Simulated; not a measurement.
CH5AlClNO

Input file:

```
crystal:
  periodic: [false, false, false]
  atoms:
    - {symbol: Al, position_ang: [-0.449492, 0.194382, 0.637809]}
    - {symbol: N, position_ang: [1.148055, -0.961934, 0.298699]}
    - {symbol: O, position_ang: [-1.451447, -0.156112, -0.721107]}
    - {symbol: C, position_ang: [-0.882821, 1.205969, -0.887633]}
    - {symbol: H, position_ang: [1.107261, -1.171679, -0.695898]}
    - {symbol: Cl, position_ang: [-0.686307, -0.011656, 2.725087]}
    - {symbol: H, position_ang: [1.101289, -1.838256, 0.811538]}
    - {symbol: H, position_ang: [2.044842, -0.533422, 0.504477]}
    - {symbol: H, position_ang: [-1.656143, 1.976650, -0.880417]}
    - {symbol: H, position_ang: [-0.275336, 1.296056, -1.792555]}
basis:
  gaussian: {orbitals: def2-TZVPP}
hamiltonian: {xc: pbe0, dispersion: d4}
output: {orbitals: {seedname: orbitals}}
```

Command:

```sh
dft run in.yaml --threads 4 --pin off --events-out ev --progress --plain --max-ram 9574MiB
```

The product side of a reaction path; geometry: PBE0-D4/def2-TZVP.

All numbers below come from an electronic-structure code, RKS PBE0-D4/def2-TZVPP.

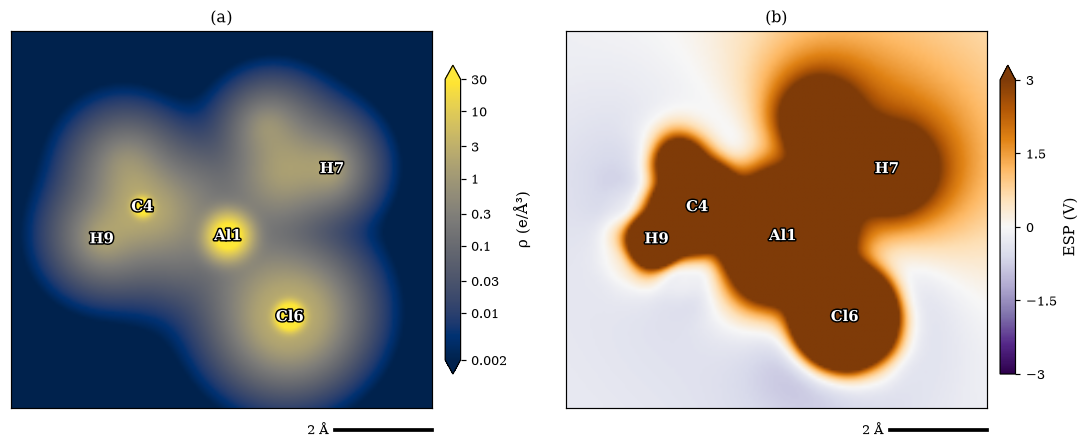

Figure 1. (a) total electron density; (b) molecular electrostatic potential on the plane of atoms C4, Al1 and Cl6.

Read the bonding off the picture.

Answer. Atoms in the plane: Al, C, Cl and H.
C–Al (1.88 Å): ρ is about 0.68 e/Å³ halfway.
Al–Cl (2.11 Å): ρ is about 0.72 e/Å³ halfway.
C–H (1.09 Å): the density is about 2 e/Å³ at the midpoint.
In this plane, outside the dense part of the molecule, the potential is most negative (−0.8 V) near Cl6.

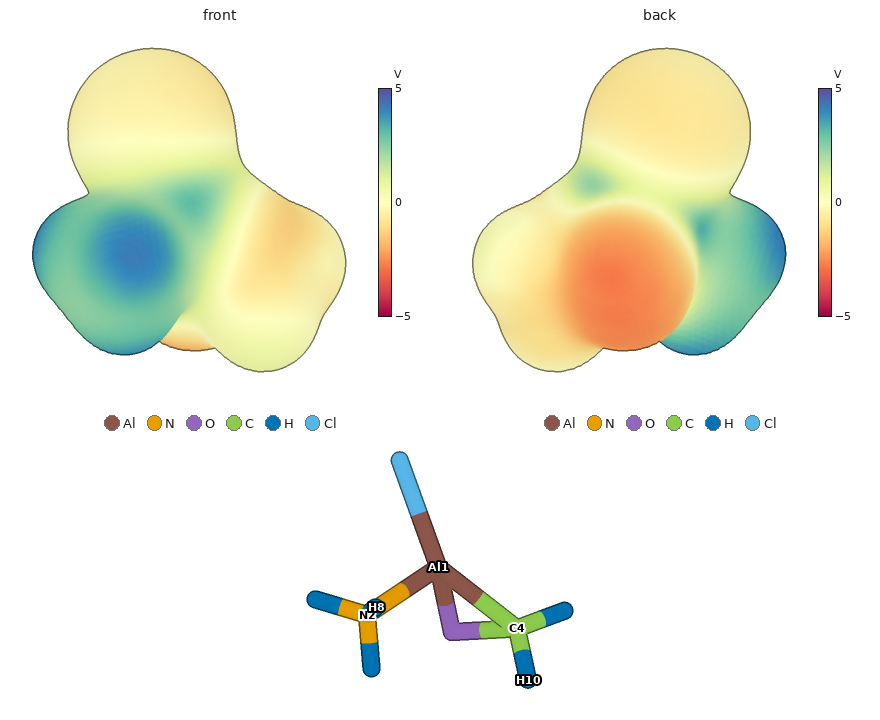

Figure 2. The electrostatic potential painted on the density surface at 0.004 e/bohr³, seen from the front and from behind; the colour scale runs from red (negative) to blue (positive). The bare structure is drawn below in the same view.

Which sites attract a positive test charge, and which a negative one?

Answer. A positive charge is drawn to the negative regions and a negative charge to the positive ones. The most negative region (about −2.8 V) lies over O3, the most positive (about +4.1 V) over H7 and H8. O3 is a likely acceptor of a hydrogen bond.

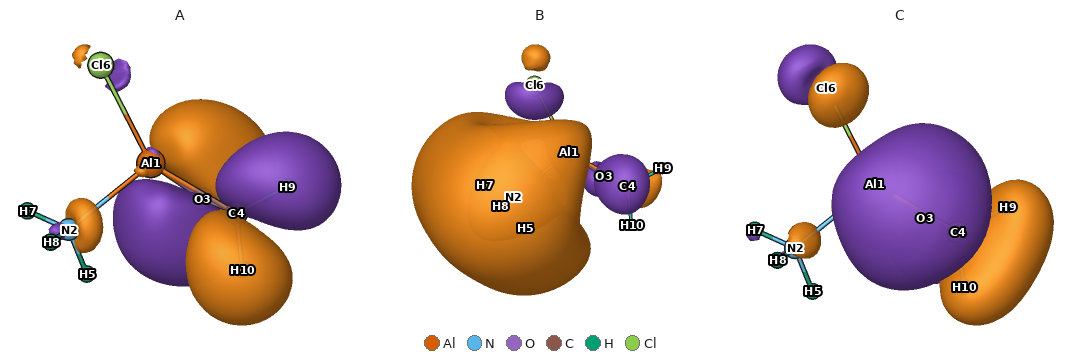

Figure 3. Three frontier orbitals at ±0.06 Å⁻³ᐟ² (orange and purple are the two phases), in no order.

Which picture is the HOMO−1, the HOMO and the LUMO?

Answer. A is the HOMO−1 (−6.87 eV). It lies mainly on O3 (about 65 %), C4 (about 10 %), H10 (about 5 %) and H9 (about 5 %). C is the HOMO (−5.72 eV). It lies mainly on C4 (about 35 %), O3 (about 30 %) and Al1 (about 20 %). B is the LUMO (−0.60 eV). By Hirshfeld shares it lies mainly on H8 (about 20 %), Al1 (about 20 %), H7 (about 15 %), N2 (about 15 %) and H5 (about 15 %).

What is the HOMO–LUMO gap?

Answer. 5.12 eV between the orbital energies.

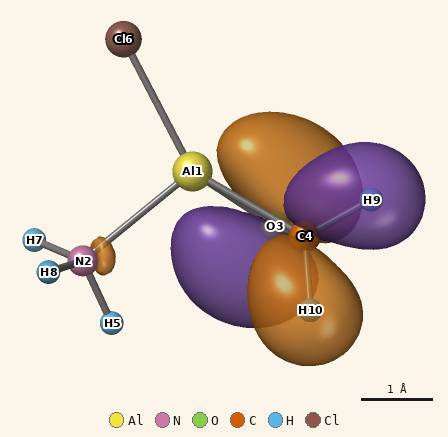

Figure 4. The HOMO−1 at ±0.1 Å⁻³ᐟ² (orange and purple are the two phases), seen across its widest extent.

What is the character of this orbital?

Answer. By Hirshfeld shares it lies mainly on O3 (about 65 %), C4 (about 10 %), H10 (about 5 %) and H9 (about 5 %). Its energy is −6.87 eV.

A run of the PBE0-D4/def2-TZVPP calculation behind this (10 atoms in its input) took 3.4 s (wall time) on 4 threads of Arm Neoverse V1. The host was shared with other jobs. The program was a development build.
